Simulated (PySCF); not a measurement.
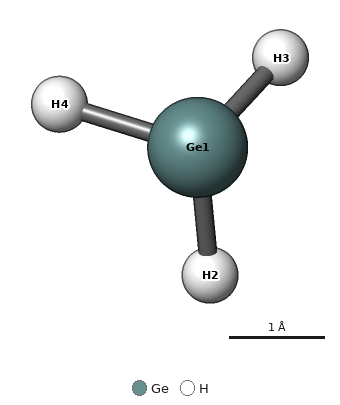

*The structure as given in the input (ball-and-stick view, seen at a tilt; atoms are numbered from 1 in the order of the input). Sticks mark near contacts.*

Bond lengths as drawn: Ge–H 1.54 to 1.58 Å.

## Run report: GeH₃, geometry relaxation

The run: geometry relaxation of GeH₃, multiplicity 2, SMILES [GeH3]. Method and program: PBE0-D3(BJ)/def2-SVP geometry optimisation, gas phase (PySCF 2.14.0).

Output:
```
step   0  E = -2078.21226189  max force = 0.023500
step   1  E = -2078.21835700  max force = 0.002669
step   2  E = -2078.21845618  max force = 0.000641
step   3  E = -2078.21846001  max force = 0.000085
optimisation converged
```

Trajectory as extended XYZ (Å, eV, eV/Å), 4 frames, from step=0 to step=3:
```
4
Properties=species:S:1:pos:R:3:forces:R:3 step=0 energy=-56551.03609
Ge    0.4106   -0.2746   -0.1896   -1.2084   0.9949   0.0581
H    -0.2740   -0.8978    1.0394    0.2235  -0.4566   0.2082
H    -0.8274   -0.0428   -1.1495    0.5762  -0.2872  -0.0918
H     0.7186    1.1851    0.2896    0.4086  -0.2510  -0.1745
4
Properties=species:S:1:pos:R:3:forces:R:3 step=1 energy=-56551.20195
Ge    0.2965   -0.1977   -0.1488   -0.1105   0.0437   0.1373
H    -0.2477   -0.9697    1.0770    0.0685   0.0012  -0.0494
H    -0.8085   -0.0660   -1.2138   -0.0065  -0.0229  -0.0800
H     0.7874    1.2032    0.2754    0.0484  -0.0219  -0.0078
4
Properties=species:S:1:pos:R:3:forces:R:3 step=2 energy=-56551.20464
Ge    0.2787   -0.1870   -0.1391   -0.0248   0.0074  -0.0176
H    -0.2401   -0.9772    1.0806    0.0067   0.0156  -0.0125
H    -0.8101   -0.0711   -1.2287    0.0310  -0.0001   0.0330
H     0.7993    1.2052    0.2770   -0.0130  -0.0229  -0.0029
4
Properties=species:S:1:pos:R:3:forces:R:3 step=3 energy=-56551.20475
Ge    0.2786   -0.1874   -0.1399    0.0016  -0.0035  -0.0028
H    -0.2398   -0.9755    1.0796    0.0000  -0.0008   0.0044
H    -0.8086   -0.0706   -1.2267   -0.0027   0.0008  -0.0041
H     0.7975    1.2033    0.2768    0.0012   0.0034   0.0026
```

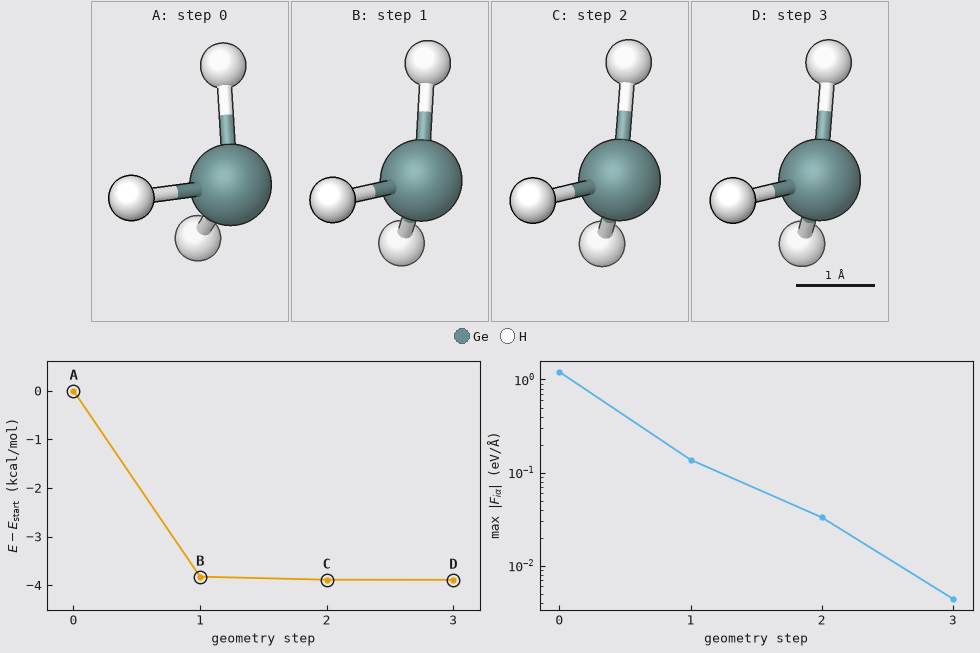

*Frames of the relaxation (ball-and-stick view, seen at a tilt) above the curves, on which the letters mark them (steps are counted from 0).*

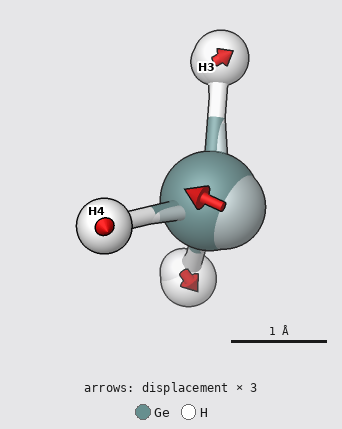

*Start (faint) and end (solid) with the displacements as red arrows, magnified 3 times (ball-and-stick view, seen at a tilt). The two geometries are laid on each other by the best rigid fit.*

The largest move after the best rigid fit is that of Ge1, 0.17 Å. By element the largest moves are Ge 0.17 Å, H 0.10 Å. Among the contacts that change: Ge1–H3 1.584 → 1.542 Å, Ge1–H4 1.567 → 1.542 Å. Among the angles that change: H2–Ge1–H3 101.3° → 111.0°, H3–Ge1–H4 101.7° → 111.1°, H2–Ge1–H4 102.7° → 111.1°. Over 3 geometry steps the energy falls by 3.89 kcal/mol. Largest force component: 1.2 eV/Å at the start, 0.0044 eV/Å at the end. (Atoms are counted from 1 in the order of the input.)

The run was set up as follows.

The input:
```
{"job": {"xc": "PBE0", "basis": "def2-SVP", "d3": "d3bj", "grid": 2, "kind": "geom", "shake": 0.01}, "charge": 0, "multiplicity": 2}
Ge     0.410597    -0.274640    -0.189578
H     -0.273986    -0.897837     1.039376
H     -0.827408    -0.042786    -1.149539
H      0.718558     1.185119     0.289588
```

The first line tells a small driver script what to run in PySCF; the rest is the geometry in Å.

Run as:
```bash
OMP_NUM_THREADS=1 python <driver script> task.json out
```

Key numbers:

| quantity | value |
| --- | --- |
| outcome | converged |
| total energy | −2078.218460 hartree |
| ⟨S²⟩ | 0.752 |
| dipole moment | 0.01 D |
| point group | C3v |
| hardware | 1 CPU thread, shared host |
| wall time | 4.8 s |
| peak memory | 0.27 GiB |

Hardware used: one thread of Arm Neoverse V1. The machine was shared with other jobs.
